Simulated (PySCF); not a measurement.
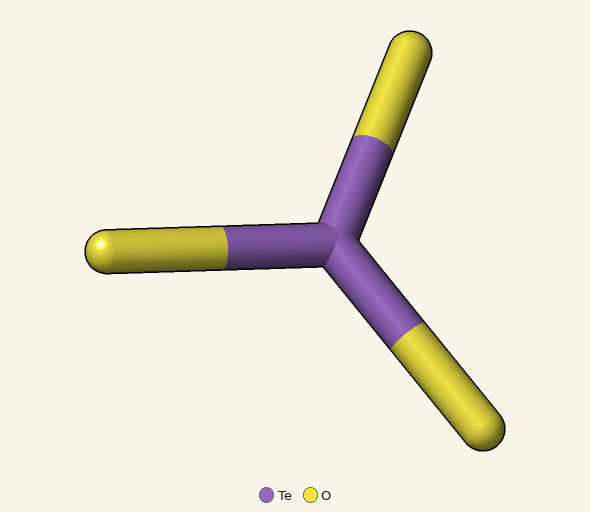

Stick drawing of a structure. Every bond is drawn as one stick, whatever its order.

The geometry was computed by an optimisation with BP86/def2-TZVP with core potentials.

What does the picture show?

Formula TeO₃. The point group is D3h. All atoms lie on one plane. Coordination: 1 Te trigonal planar.

The parts below concern this one geometry. Atoms keep their numbers from picture to picture.

### Shape

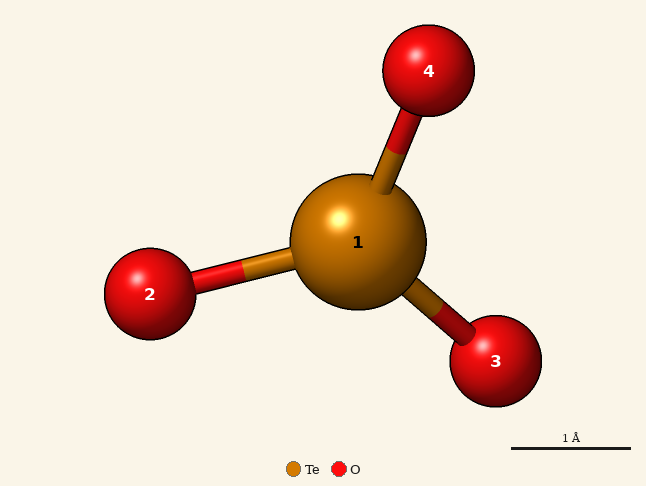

The atoms are numbered.

Give the bond lengths.

```csv
bond,length (Å)
Te1–O2,1.808
Te1–O3,1.808
Te1–O4,1.808
```

### Electronic properties

Method: RKS-based BP86, Te def2-TZVP with ECP28, O def2-TZVP; scalar-relativistic core potentials; density fitting (PySCF 2.14.0).

> Estimate the ideal-gas entropy at 298 K (rigid rotor, harmonic).

293.6 J/(mol K).

> What is the mean static polarisability?

44.0 bohr³.

> What is the harmonic zero-point energy?

18.4 kJ/mol.

> What is the LUMO energy (Kohn–Sham orbital)?

−5.87 eV.

### Charges

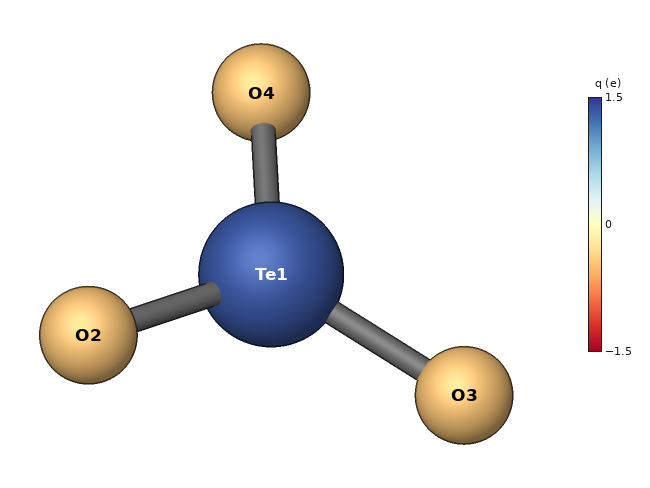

Atoms are coloured by their Mulliken charges. Method: RKS-based BP86, Te def2-TZVP with ECP28, O def2-TZVP; scalar-relativistic core potentials; density fitting (PySCF 2.14.0).

Give the Mulliken charges atom by atom.

```
atom  value (e)
 Te1       1.32
  O2      −0.44
  O3      −0.44
  O4      −0.44
```

### Thermal motion

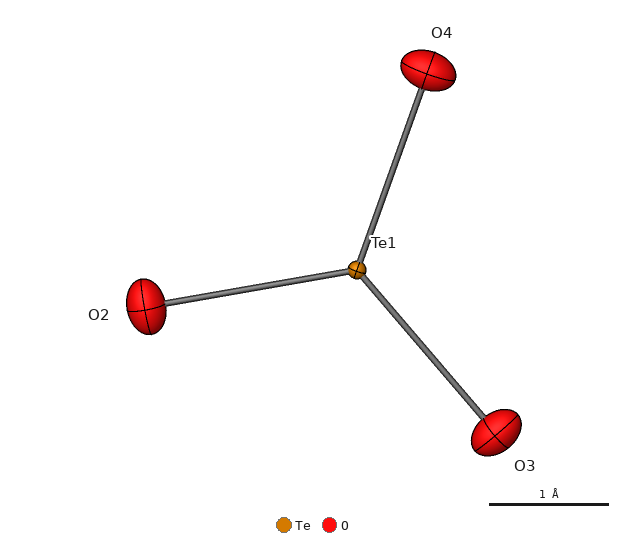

Displacement ellipsoids at the 50 % level, enlarged 3 times, from the internal vibrations of the free molecule (harmonic, no overall translation or rotation; no half-axis is drawn under 0.075 Å). Vibrations computed with RKS-based BP86, Te def2-TZVP with ECP28, O def2-TZVP; scalar-relativistic core potentials; density fitting (PySCF 2.14.0). Temperature: 0 K (zero-point motion alone).

Give the displacement parameters, one line for each set of equivalent atoms.

```csv
atom,U_eq (Å²),rms amplitudes (Å)
Te1,0.00013,"0.009, 0.009, 0.015"
"O2, O3, O4",0.0019,"0.035, 0.041, 0.051"
```

Mulliken values depend strongly on the basis set and can even reverse the polarity of a bond.

The PySCF run behind this (4 atoms in its input) took 19 s of wall time on 4 threads (processor not recorded).
